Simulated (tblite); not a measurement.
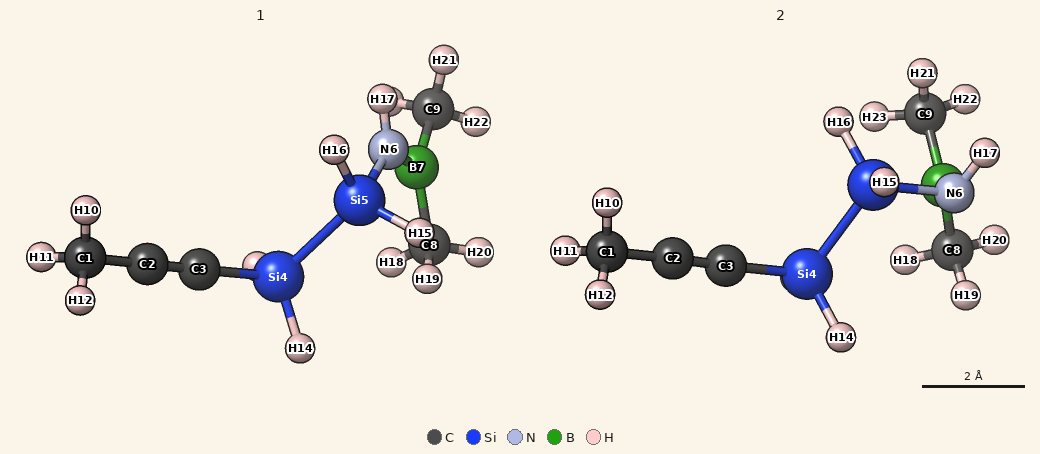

Two geometries of C$_{5}$H$_{14}$BNSi$_{2}$, drawn at one scale. One is the start of a relaxation, the other its converged end. The picture is a ball-and-stick view, seen from a free direction.

Method: GFN2-xTB geometry optimisation, gas phase in tblite 0.8.0. 

### Which geometry has the lower energy?

Structure 1 is the relaxed one. The largest move after the best rigid fit is that of an H atom, 2.00 Å. Largest moves by element: H 2.00 Å, N 1.28 Å, C 0.75 Å, B 0.38 Å, Si 0.36 Å. Near-neighbour distances that change, for instance: B–N 1.524 → 1.400 Å, Si–Si 2.222 → 2.311 Å, N–Si 1.797 → 1.750 Å, C–H 1.125 → 1.090 Å. Bond angles that change, for instance: Si–N–B 108.6° → 130.8°, N–Si–H 110.3° → 102.9°, B–N–H 107.9° → 115.3°. Among other motions, groups turn about Si–Si by about 50°, B–C by about 25°. Over 162 geometry steps the energy falls by 1.105 eV. The run took 1.4 s on 1 thread of Arm Neoverse V2, with other jobs on the host.
